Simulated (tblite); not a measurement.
## Geometry relaxation of C$_{14}$H$_{34}$Si$_{2}$ (part 1 of 4)

- system: C$_{14}$H$_{34}$Si$_{2}$, SMILES C[Si](C)(C)CCCCCCCC[Si](C)(C)C
- method: GFN2-xTB geometry optimisation, gas phase (tblite 0.8.0)

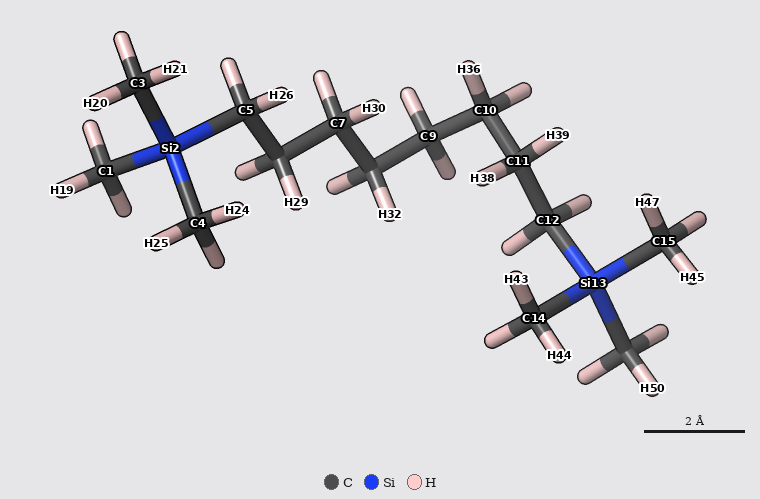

*The structure as given in the input (stick view, seen at a tilt; atoms are numbered from 1 in the order of the input).*

Bond lengths as drawn: C–C 1.53 to 1.54 Å, C–H 1.09 to 1.10 Å and C–Si 1.87 to 1.92 Å.

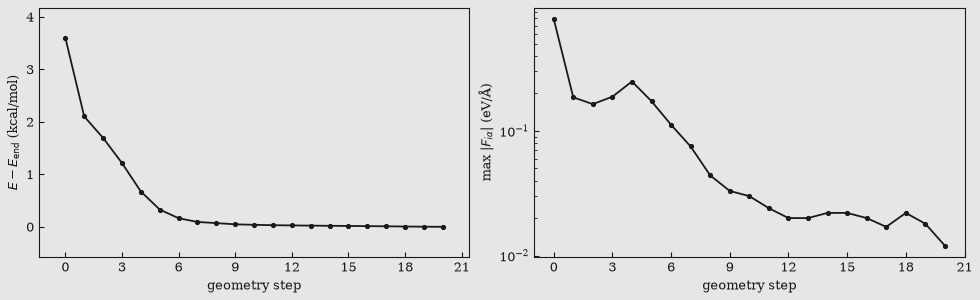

*Progress of the relaxation, step by step (steps are counted from 0).*

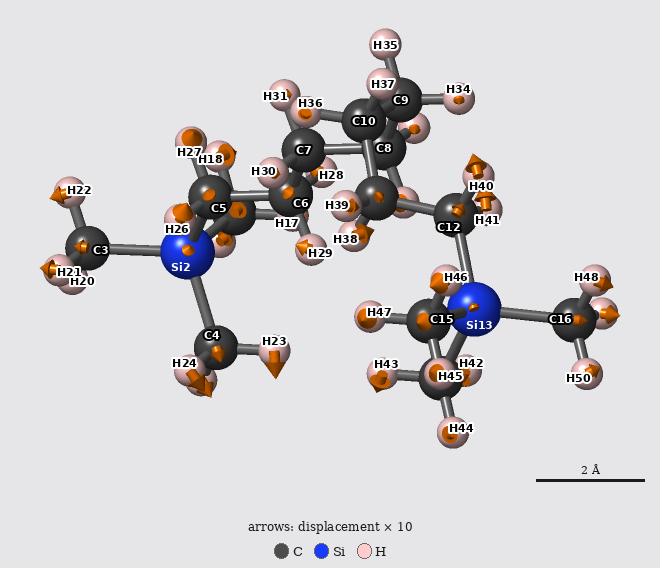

*The starting structure with the displacements as orange arrows, magnified 10 times (ball-and-stick view, seen at a tilt). The two geometries are laid on each other by the best rigid fit.*

The largest moves after the best rigid fit, 0.053 Å, are those of H23 and H41. By element the largest moves are H 0.053 Å, C 0.038 Å, Si 0.018 Å. Among the contacts that change: C1–Si2 1.866 → 1.910 Å, Si13–C14 1.876 → 1.911 Å, C12–Si13 1.909 → 1.915 Å, C10–C11 1.535 → 1.531 Å. Among the angles that change: Si13–C12–H41 106.8° → 108.9°, Si13–C12–H40 107.7° → 109.7°. After 20 geometry steps the energy has fallen by 3.60 kcal/mol. The largest force component goes from 0.79 to 0.012 eV/Å. (Atoms are counted from 1 in the order of the input.)

The input and output of the run follow.

**Input file**
```
{"job": {"kind": "relax", "xc": "GFN2-xTB", "basis": "xTB"}, "charge": 0, "multiplicity": 1}
C     -5.616700     0.923400    -0.747600
Si    -4.756800    -0.699100    -0.418600
C     -5.969900    -1.931100     0.313900
C     -4.046400    -1.383200    -2.011900
C     -3.344700    -0.428500     0.851200
C     -2.259100     0.555200     0.402400
C     -1.173400     0.703900     1.474800
C     -0.079800     1.682000     1.035400
C      0.981900     1.932700     2.106700
C      1.759900     0.702900     2.576200
C      2.456800    -0.101200     1.469300
C      3.492700     0.713700     0.691900
Si     4.458200    -0.263000    -0.634000
C      3.260200    -0.952800    -1.902700
C      5.406700    -1.656000     0.173300
C      5.660700     0.904100    -1.479800
H     -4.933200     1.650800    -1.191700
H     -6.013800     1.349100     0.181000
H     -6.459400     0.783000    -1.433000
H     -6.795900    -2.109700    -0.381200
H     -5.486800    -2.880600     0.522300
H     -6.396000    -1.546700     1.248400
H     -3.345300    -0.672400    -2.453100
H     -3.512600    -2.326500    -1.820900
H     -4.842900    -1.587000    -2.725700
H     -2.899800    -1.406100     1.058400
H     -3.798500    -0.073900     1.780500
H     -2.699400     1.538600     0.199600
H     -1.795000     0.211500    -0.531600
H     -0.735700    -0.281600     1.685000
H     -1.623400     1.057600     2.410300
H      0.387900     1.317800     0.114500
H     -0.548100     2.641300     0.779200
H      1.682400     2.687800     1.734400
H      0.497300     2.388400     2.979400
H      1.090600     0.035200     3.119600
H      2.514900     1.031700     3.298400
H      1.712100    -0.516500     0.785100
H      2.951500    -0.964300     1.943600
H      4.223800     1.145100     1.387600
H      3.010000     1.548800     0.179800
H      2.680300    -0.153000    -2.352900
H      2.567900    -1.654100    -1.434900
H      3.795000    -1.481300    -2.696800
H      5.998000    -2.205100    -0.564800
H      6.087500    -1.272500     0.934000
H      4.728000    -2.369300     0.650000
H      6.368100     1.325100    -0.760500
H      5.128200     1.731200    -1.960600
H      6.235100     0.378000    -2.254900
```

The first line tells a small driver script what to run in tblite; the rest is the geometry in Å.

Launched with:
```bash
OMP_NUM_THREADS=1 python <driver script> task.json out
```

**The program's output**
```
step      E/eV     max force
  0   -1380.72218    0.976
  1   -1380.78723    0.214
  2   -1380.80496    0.189
  3   -1380.82568    0.241
  4   -1380.84922    0.316
  5   -1380.86414    0.220
  6   -1380.87128    0.119
  7   -1380.87439    0.091
  8   -1380.87533    0.050
  9   -1380.87633    0.037
 10   -1380.87675    0.036
 11   -1380.87707    0.024
 12   -1380.87723    0.021
 13   -1380.87741    0.023
 14   -1380.87756    0.024
 15   -1380.87769    0.026
 16   -1380.87782    0.027
 17   -1380.87797    0.024
 18   -1380.87815    0.028
 19   -1380.87830    0.023
 20   -1380.87841    0.016
```

**Trajectory as extended XYZ (Å, eV, eV/Å), 17 of the 21 frames kept, from step=0 to step=20**
```
50
Properties=species:S:1:pos:R:3:forces:R:3 step=0 energy=-1380.72218
C    -5.6167    0.9234   -0.7476   -0.5580   0.7920  -0.1160
Si   -4.7568   -0.6991   -0.4186    0.6490  -0.0340   0.5380
C    -5.9699   -1.9311    0.3139   -0.6110  -0.1660   0.2580
C    -4.0464   -1.3832   -2.0119    0.3970  -0.4610  -0.4020
C    -3.3447   -0.4285    0.8512   -0.1550   0.0100  -0.2350
C    -2.2591    0.5552    0.4024    0.0520  -0.1030   0.1670
C    -1.1734    0.7039    1.4748    0.0860  -0.0330  -0.0240
C    -0.0798    1.6820    1.0354   -0.0720  -0.0520  -0.1010
C     0.9819    1.9327    2.1067    0.0100   0.2800   0.0540
C     1.7599    0.7029    2.5762    0.1020  -0.0920  -0.0180
C     2.4568   -0.1012    1.4693    0.1100  -0.0600   0.1090
C     3.4927    0.7137    0.6919    0.0980   0.0360   0.0120
Si    4.4582   -0.2630   -0.6340   -0.3630   0.2970   0.3390
C     3.2602   -0.9528   -1.9027   -0.2830  -0.3690  -0.3740
C     5.4067   -1.6560    0.1733    0.3780  -0.7160   0.3030
C     5.6607    0.9041   -1.4798    0.4790   0.3920  -0.4420
H    -4.9332    1.6508   -1.1917   -0.2420  -0.0860   0.0870
H    -6.0138    1.3491    0.1810    0.0960  -0.0180  -0.3200
H    -6.4594    0.7830   -1.4330    0.2150   0.1640   0.1620
H    -6.7959   -2.1097   -0.3812    0.1640  -0.0500   0.2520
H    -5.4868   -2.8806    0.5223   -0.1200  -0.0090   0.0360
H    -6.3960   -1.5467    1.2484    0.0860  -0.2330  -0.2800
H    -3.3453   -0.6724   -2.4531   -0.1370  -0.2510  -0.0580
H    -3.5126   -2.3265   -1.8209   -0.1680   0.3950  -0.2140
H    -4.8429   -1.5870   -2.7257    0.2070   0.0130  -0.0500
H    -2.8998   -1.4061    1.0584    0.1040   0.1850   0.1010
H    -3.7985   -0.0739    1.7805    0.2050  -0.0210   0.0070
H    -2.6994    1.5386    0.1996   -0.0020  -0.1640   0.0690
H    -1.7950    0.2115   -0.5316   -0.1140  -0.0120   0.1950
H    -0.7357   -0.2816    1.6850   -0.0700   0.1950  -0.1180
H    -1.6234    1.0576    2.4103    0.0140   0.0090  -0.1400
H     0.3879    1.3178    0.1145    0.0050  -0.0540   0.1400
H    -0.5481    2.6413    0.7792    0.0340  -0.0890   0.1020
H     1.6824    2.6878    1.7344    0.0080  -0.1230  -0.0600
H     0.4973    2.3884    2.9794   -0.0050  -0.1370  -0.0360
H     1.0906    0.0352    3.1196   -0.1000  -0.0440  -0.0230
H     2.5149    1.0317    3.2984    0.0030   0.0360  -0.0850
H     1.7121   -0.5165    0.7851    0.0500   0.1490   0.0100
H     2.9515   -0.9643    1.9436   -0.0580   0.2630  -0.1080
H     4.2238    1.1451    1.3876   -0.2610  -0.0200  -0.0040
H     3.0100    1.5488    0.1798   -0.0780   0.0050   0.2010
H     2.6803   -0.1530   -2.3529   -0.0500  -0.1000  -0.0880
H     2.5679   -1.6541   -1.4349    0.0610   0.0810  -0.1910
H     3.7950   -1.4813   -2.6968   -0.2320   0.1060   0.1310
H     5.9980   -2.2051   -0.5648   -0.0820   0.0670   0.2380
H     6.0875   -1.2725    0.9340   -0.0680  -0.1720  -0.0840
H     4.7280   -2.3693    0.6500    0.2480   0.1240  -0.0700
H     6.3681    1.3251   -0.7605   -0.1180  -0.0370  -0.2620
H     5.1282    1.7312   -1.9606    0.2540  -0.1780   0.1050
H     6.2351    0.3780   -2.2549   -0.1670   0.2860   0.2860
50
Properties=species:S:1:pos:R:3:forces:R:3 step=1 energy=-1380.78723
C    -5.6247    0.9347   -0.7493   -0.0960   0.1660  -0.0220
Si   -4.7475   -0.6996   -0.4109    0.1580   0.0490   0.1290
C    -5.9786   -1.9335    0.3175   -0.0850  -0.0940   0.0670
C    -4.0407   -1.3897   -2.0176    0.0640  -0.0750  -0.1160
C    -3.3469   -0.4283    0.8478    0.0530   0.0240   0.0180
C    -2.2583    0.5537    0.4048    0.0080  -0.0540   0.1060
C    -1.1721    0.7034    1.4745    0.0190   0.0290  -0.0230
C    -0.0808    1.6813    1.0340   -0.0020  -0.0130   0.0190
C     0.9820    1.9367    2.1075   -0.0020   0.0160  -0.0210
C     1.7614    0.7016    2.5759    0.0000  -0.0050  -0.0110
C     2.4584   -0.1021    1.4708    0.0290   0.0660  -0.0090
C     3.4941    0.7142    0.6921   -0.0550   0.0470   0.0670
Si    4.4530   -0.2587   -0.6291   -0.0470   0.0480   0.0950
C     3.2562   -0.9581   -1.9080   -0.1390  -0.0450  -0.1020
C     5.4121   -1.6663    0.1776    0.1050  -0.1590   0.0970
C     5.6675    0.9097   -1.4861    0.0880   0.1130  -0.0640
H    -4.9366    1.6496   -1.1905   -0.1420   0.0750   0.0040
H    -6.0124    1.3488    0.1764   -0.0350   0.1260  -0.0830
H    -6.4563    0.7853   -1.4307   -0.0040   0.1400  -0.0030
H    -6.7936   -2.1104   -0.3776   -0.0230  -0.0750   0.1010
H    -5.4885   -2.8807    0.5229   -0.1430  -0.0150   0.0450
H    -6.3947   -1.5501    1.2444   -0.0580  -0.1350  -0.0140
H    -3.3473   -0.6760   -2.4539   -0.0230  -0.1650  -0.1270
H    -3.5150   -2.3209   -1.8240    0.0340   0.0440  -0.1710
H    -4.8400   -1.5868   -2.7264    0.1480  -0.0140  -0.0870
H    -2.8984   -1.4035    1.0598    0.0970   0.1610   0.0900
H    -3.7956   -0.0742    1.7806    0.1840  -0.0200  -0.0050
H    -2.6994    1.5362    0.2006    0.0000  -0.1430   0.0730
H    -1.7966    0.2113   -0.5288   -0.0800  -0.0310   0.1450
H    -0.7367   -0.2788    1.6833   -0.0140   0.0890  -0.0870
H    -1.6232    1.0577    2.4083    0.0120   0.0170  -0.1070
H     0.3880    1.3171    0.1165    0.0300  -0.0680   0.0790
H    -0.5476    2.6400    0.7807    0.0030  -0.0510   0.0710
H     1.6825    2.6860    1.7336    0.0520  -0.0450  -0.0770
H     0.4972    2.3865    2.9789   -0.0330  -0.0840   0.0250
H     1.0891    0.0346    3.1193   -0.0660  -0.0170  -0.0400
H     2.5149    1.0322    3.2972    0.0210   0.0330  -0.0560
H     1.7129   -0.5143    0.7852    0.0560   0.1380   0.0150
H     2.9507   -0.9605    1.9420    0.0160   0.1280  -0.0370
H     4.2200    1.1448    1.3875   -0.1720   0.0250   0.0620
H     3.0089    1.5488    0.1827   -0.0850   0.0200   0.1860
H     2.6795   -0.1544   -2.3542   -0.0750  -0.0950  -0.1100
H     2.5688   -1.6530   -1.4376   -0.0630  -0.0460  -0.1310
H     3.7917   -1.4798   -2.6950   -0.1190  -0.0120  -0.0360
H     5.9968   -2.2041   -0.5614    0.0500  -0.0680   0.0860
H     6.0866   -1.2750    0.9328    0.0390  -0.1470   0.0300
H     4.7316   -2.3676    0.6490    0.1100  -0.0730   0.0510
H     6.3664    1.3246   -0.7643    0.0170   0.0460  -0.1550
H     5.1318    1.7286   -1.9591    0.1590   0.0130  -0.0160
H     6.2327    0.3821   -2.2508    0.0050   0.1390   0.0520
50
Properties=species:S:1:pos:R:3:forces:R:3 step=2 energy=-1380.80496
C    -5.6277    0.9395   -0.7499    0.0350  -0.0390   0.0150
Si   -4.7432   -0.6987   -0.4074   -0.0380   0.0330  -0.0330
C    -5.9814   -1.9356    0.3194    0.0660   0.0000  -0.0120
C    -4.0387   -1.3921   -2.0206   -0.0350   0.0420   0.0240
C    -3.3462   -0.4278    0.8477    0.0980   0.0250   0.0780
C    -2.2581    0.5525    0.4072    0.0090  -0.0170   0.0610
C    -1.1716    0.7039    1.4740    0.0070   0.0340  -0.0180
C    -0.0810    1.6809    1.0342    0.0230  -0.0100   0.0280
C     0.9820    1.9375    2.1072    0.0050  -0.0370  -0.0120
C     1.7616    0.7013    2.5757   -0.0310   0.0170  -0.0020
C     2.4592   -0.1009    1.4709   -0.0120   0.0800  -0.0030
C     3.4932    0.7152    0.6934   -0.0640   0.0390   0.0460
Si    4.4514   -0.2572   -0.6266    0.0370  -0.0380  -0.0090
C     3.2529   -0.9597   -1.9108   -0.0370   0.0350   0.0130
C     5.4149   -1.6707    0.1801   -0.0020   0.0190   0.0080
C     5.6701    0.9127   -1.4882   -0.0570  -0.0130   0.0590
H    -4.9399    1.6509   -1.1903   -0.0840   0.1390  -0.0330
H    -6.0129    1.3512    0.1741   -0.0750   0.1640  -0.0020
H    -6.4560    0.7884   -1.4304   -0.0700   0.1180  -0.0510
H    -6.7937   -2.1119   -0.3751   -0.0750  -0.0770   0.0440
H    -5.4916   -2.8810    0.5238   -0.1120  -0.0690   0.0560
H    -6.3957   -1.5531    1.2436   -0.0990  -0.0940   0.0740
H    -3.3480   -0.6797   -2.4565    0.0410  -0.0980  -0.1560
H    -3.5147   -2.3193   -1.8277    0.0960  -0.0770  -0.1420
H    -4.8367   -1.5871   -2.7282    0.0850  -0.0280  -0.1140
H    -2.8963   -1.4000    1.0618    0.1110   0.0960   0.0900
H    -3.7916   -0.0747    1.7805    0.1440   0.0010   0.0390
H    -2.6994    1.5331    0.2022   -0.0160  -0.0920   0.0650
H    -1.7984    0.2107   -0.5256   -0.0480  -0.0490   0.0940
H    -0.7371   -0.2767    1.6814    0.0160   0.0300  -0.0640
H    -1.6229    1.0580    2.4060   -0.0010   0.0300  -0.0570
H     0.3886    1.3156    0.1183    0.0340  -0.0650   0.0540
H    -0.5474    2.6389    0.7823   -0.0080  -0.0210   0.0500
H     1.6835    2.6849    1.7319    0.0430  -0.0320  -0.0670
H     0.4965    2.3846    2.9793   -0.0250  -0.0650   0.0230
H     1.0876    0.0342    3.1185   -0.0400  -0.0010  -0.0480
H     2.5153    1.0329    3.2959    0.0180   0.0280  -0.0420
H     1.7141   -0.5114    0.7855    0.0320   0.1140  -0.0080
H     2.9509   -0.9575    1.9411    0.0410   0.0730  -0.0110
H     4.2162    1.1453    1.3887   -0.1140   0.0510   0.1020
H     3.0071    1.5492    0.1867   -0.0970   0.0500   0.1520
H     2.6780   -0.1564   -2.3565   -0.1010  -0.0610  -0.1240
H     2.5677   -1.6537   -1.4405   -0.1050  -0.0830  -0.1020
H     3.7889   -1.4798   -2.6954   -0.0800  -0.0430  -0.0800
H     5.9976   -2.2053   -0.5593    0.0860  -0.1050   0.0350
H     6.0872   -1.2782    0.9332    0.0870  -0.1240   0.0810
H     4.7342   -2.3688    0.6498    0.0600  -0.1330   0.0870
H     6.3665    1.3254   -0.7678    0.0860   0.0870  -0.0780
H     5.1354    1.7285   -1.9592    0.0980   0.0990  -0.0660
H     6.2325    0.3854   -2.2492    0.0690   0.0680  -0.0410
50
Properties=species:S:1:pos:R:3:forces:R:3 step=4 energy=-1380.84922
C    -5.6331    0.9487   -0.7504    0.1200  -0.1660   0.0340
Si   -4.7365   -0.6954   -0.4019   -0.2490  -0.0220  -0.1940
C    -5.9846   -1.9394    0.3228    0.1310   0.0670  -0.0510
C    -4.0355   -1.3956   -2.0257   -0.0620   0.0940   0.0940
C    -3.3389   -0.4256    0.8523    0.0160  -0.0420   0.1040
C    -2.2562    0.5492    0.4160    0.0150   0.0660  -0.0790
C    -1.1694    0.7069    1.4721    0.0110  -0.0050   0.0420
C    -0.0797    1.6794    1.0358    0.0480   0.0150   0.0110
C     0.9826    1.9378    2.1065    0.0110  -0.0620   0.0150
C     1.7600    0.7019    2.5754   -0.0380   0.0400   0.0260
C     2.4595   -0.0936    1.4719   -0.0660   0.0080   0.0090
C     3.4883    0.7203    0.6985    0.0150   0.0460  -0.0270
Si    4.4493   -0.2565   -0.6219    0.0790  -0.1120  -0.1230
C     3.2436   -0.9619   -1.9160    0.0670   0.0700   0.0980
C     5.4212   -1.6805    0.1863   -0.0990   0.1600  -0.0700
C     5.6724    0.9183   -1.4896   -0.1300  -0.1020   0.1140
H    -4.9530    1.6642   -1.1923    0.0100   0.1470  -0.0550
H    -6.0194    1.3684    0.1685   -0.0850   0.1260   0.0560
H    -6.4599    0.8037   -1.4331   -0.0900   0.0410  -0.0510
H    -6.7990   -2.1208   -0.3663   -0.0760  -0.0290  -0.0350
H    -5.5057   -2.8880    0.5303   -0.0140  -0.1010   0.0420
H    -6.4048   -1.5670    1.2468   -0.0880  -0.0100   0.1200
H    -3.3458   -0.6942   -2.4741    0.1130   0.0450  -0.1230
H    -3.5074   -2.3208   -1.8465    0.0990  -0.1530  -0.0460
H    -4.8240   -1.5899   -2.7409   -0.0460  -0.0400  -0.0850
H    -2.8823   -1.3872    1.0732    0.1310  -0.1110   0.0720
H    -3.7730   -0.0746    1.7854    0.0000   0.0640   0.1700
H    -2.7014    1.5213    0.2102   -0.0690   0.1140   0.0140
H    -1.8050    0.2050   -0.5129    0.0630  -0.0840  -0.0940
H    -0.7363   -0.2707    1.6728    0.0770  -0.1050   0.0210
H    -1.6227    1.0615    2.3980   -0.0230   0.0530   0.0950
H     0.3925    1.3077    0.1260    0.0360  -0.0320  -0.0250
H    -0.5477    2.6352    0.7891   -0.0080   0.0450  -0.0240
H     1.6881    2.6795    1.7240   -0.0210  -0.0160   0.0060
H     0.4938    2.3756    2.9813    0.0160   0.0100  -0.0030
H     1.0817    0.0334    3.1130    0.0170   0.0270  -0.0300
H     2.5171    1.0365    3.2902   -0.0140   0.0060   0.0180
H     1.7181   -0.4968    0.7847   -0.0600   0.0130  -0.0700
H     2.9544   -0.9457    1.9384    0.0550  -0.0500   0.0400
H     4.1999    1.1506    1.3997    0.0320   0.0850   0.1380
H     2.9953    1.5549    0.2062   -0.0910   0.1090   0.0190
H     2.6666   -0.1652   -2.3709   -0.0840  -0.0190  -0.0700
H     2.5576   -1.6611   -1.4548   -0.1010  -0.0630  -0.0460
H     3.7766   -1.4826   -2.7019   -0.0110  -0.0440  -0.0740
H     6.0054   -2.2154   -0.5514    0.0680  -0.0870  -0.0020
H     6.0951   -1.2946    0.9402    0.0910  -0.0650   0.0890
H     4.7450   -2.3809    0.6579    0.0130  -0.1310   0.0740
H     6.3737    1.3341   -0.7805    0.1260   0.1000   0.0630
H     5.1501    1.7361   -1.9644   -0.0270   0.1500  -0.0870
H     6.2370    0.3973   -2.2488    0.0940  -0.0520  -0.1190
```

The GFN2-xTB geometry optimisation behind this (50 atoms in its input) took 1.2 s of wall time on one thread of Arm Neoverse N1, with a peak memory of 0.18 GiB. The host was shared with other jobs.
